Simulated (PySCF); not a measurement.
**C$_{4}$H$_{6}$ (SMILES C1=CCC1): density, localisation and related maps**

Input

```
{"job": {"kind": "uv", "xc": "PBE0", "basis": "aug-cc-pVTZ", "ip": false, "dynamic": true}, "charge": 0, "multiplicity": 1}
C      0.967252     0.446251    -0.412590
C     -0.025404     1.122891     0.167432
C     -0.868664    -0.102779     0.413171
C      0.290716    -0.893327    -0.265367
H      1.918940     0.737751    -0.842161
H     -0.183275     2.172211     0.389018
H     -1.044550    -0.356904     1.461927
H     -1.822115    -0.140156    -0.120435
H      0.020222    -1.394717    -1.198663
H      0.795333    -1.614062     0.383781
```

Run with:

```sh
OMP_NUM_THREADS=1 python probes_run.py task.json out
```

Geometry: PBE0-D3(BJ)/def2-TZVP.

All numbers below come from PBE0/aug-cc-pVTZ, SCF density, gas phase (PySCF 2.14.0).

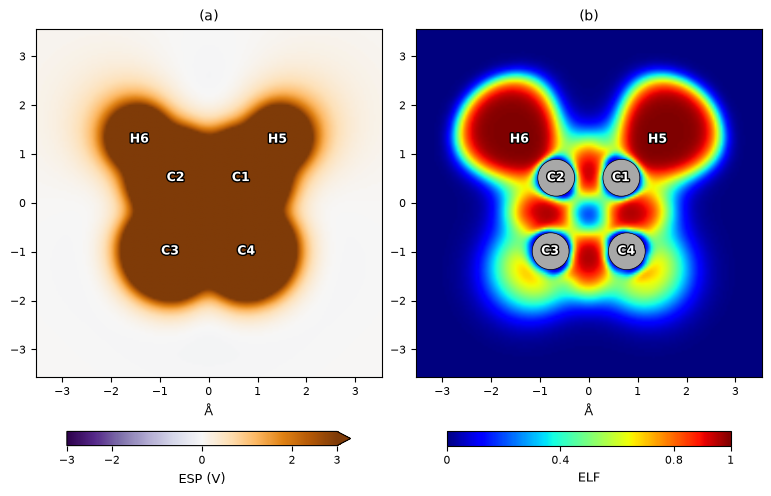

Figure 1. (a) molecular electrostatic potential; (b) electron localisation function on the plane of atoms C1, C4 and C3. Grey discs cover the atomic cores in the ELF map.

Read the bonding off the picture.

Atoms in the plane: C and H. C–C (1.33 Å): the ELF peaks at about 0.90 between the atoms: a multiple bond. C–H (1.08 Å): the ELF climbs to about 1 towards the hydrogen, as it does in any bond to H; an ordinary covalent bond to hydrogen. C–C (1.51 Å): the ELF peaks at about 0.95 between the atoms, as expected for localised, covalent bonding. The potential has no marked negative region in this plane.

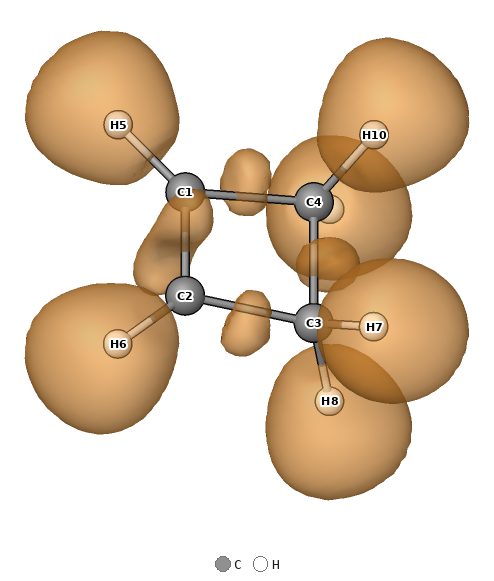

Figure 2. Isosurface of the ELF at 0.85 (orange), seen at an oblique angle. Only the valence region is drawn (cores and ρ < 0.01 e/Å³ removed).

What do the ELF domains correspond to?

At this value the surface marks out four regions between bonded C–C atoms (shared pairs) and six regions around hydrogen nuclei.

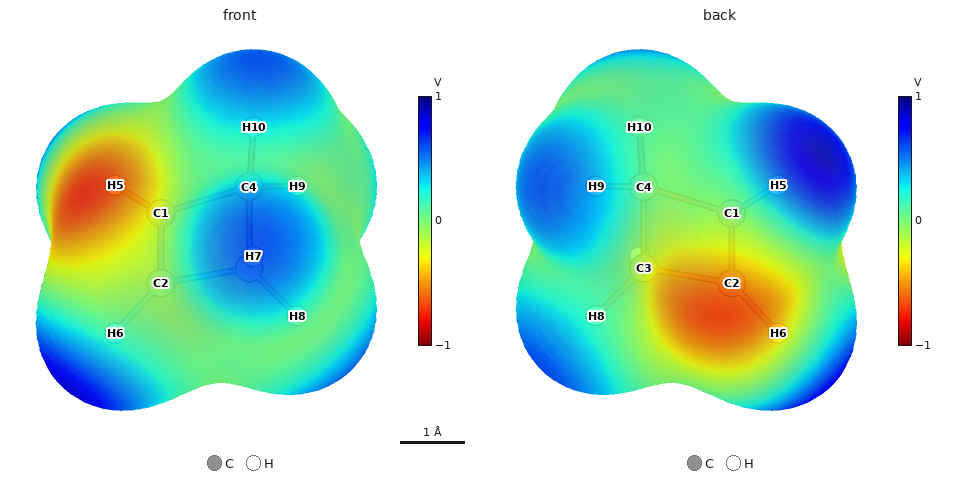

Figure 3. The electrostatic potential painted on the density surface at 0.002 e/bohr³, seen from the front and from behind; red is negative and blue positive.

Describe the electrostatic potential map.

The most negative region (about −0.7 V, or −16 kcal/mol for a unit charge) lies over the π face of C1 and C2, the most positive (about +0.8 V, or +18 kcal/mol for a unit charge) over H5 and H6.

Time and hardware: the TDDFT PBE0/aug-cc-pVTZ run behind this (10 atoms in its input) took 33 s (wall time) on one thread of Intel Xeon Platinum 8488C, with a peak memory of 1 GiB. The host was shared with other jobs, which can slow a run.
